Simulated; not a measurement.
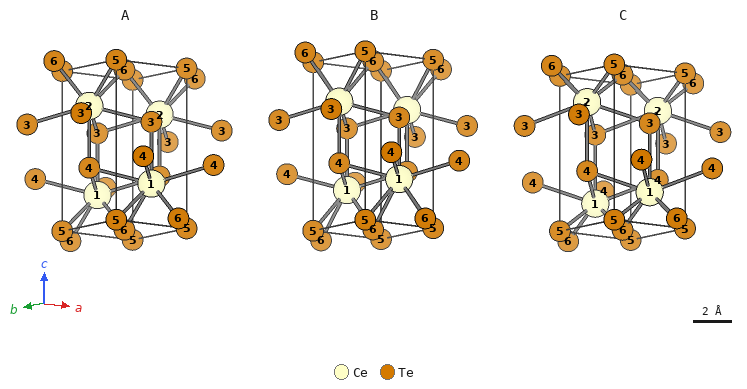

3 geometries from one relaxation of solid CeTe$_{2}$ (a generated structure, set up in P4/nmm) (coarse preliminary run), in shuffled order. The picture is a ball-and-stick view of the cell of the calculation, seen from a free direction.

Computed with DFT PBE+U, scalar-relativistic, plane waves, PAW. Settings: plane-wave cutoff 420 eV; k-point mesh 4 × 4 × 4; occupations gaussian; smearing width 0.1 eV; U Ce 4.5 eV; no spin polarisation; cell and atoms relaxed; force threshold 0.05 eV/Å; at most 80 steps.

Question: Put them in the order of the run, from the start to the converged end.

Answer: C, A, B. They are steps 0, 2, 6, at +405 meV per atom, +41.5 meV per atom relative to the last. Over 5 accepted moves (6 points after the start) the energy falls by 405 meV per atom. Largest force component: 4.2 eV/Å at the start, 0.021 eV/Å at the end. Pressure: 6.23 GPa at the start and 0.11 GPa at the end. At 1 point the geometry stayed and the basis and grid were re-selected for the new cell (energy shift of less than 0.05 meV per atom at most each time). The largest moves relative to the cell, 0.55 Å, are those of Ce1 and Ce2. Ce2 goes along −c. By element the largest moves are Ce 0.55 Å, Te 0.16 Å. The volume changes by −0.1 %, with a = b 4.744 → 4.550 Å (−4.1 %), c 8.363 → 9.077 Å (+8.5 %). Near-neighbour distances that change, for instance: Ce1–Te3 3.712 → 3.317 Å, Ce1–Te5 2.931 → 3.321 Å, Ce1–Te4 3.565 → 3.347 Å. Among the angles between lasting bonds that change: Ce1–Te5–Ce1 108.1° → 86.5°, Ce1–Te5–Ce2 110.2° → 122.0°, Ce2–Te3–Ce2 140.4° → 148.0°. The space group stays P4/nmm (No. 129). The run took 50 s on 8 threads of Arm Neoverse N1, on a shared host, peak memory 1 GiB.
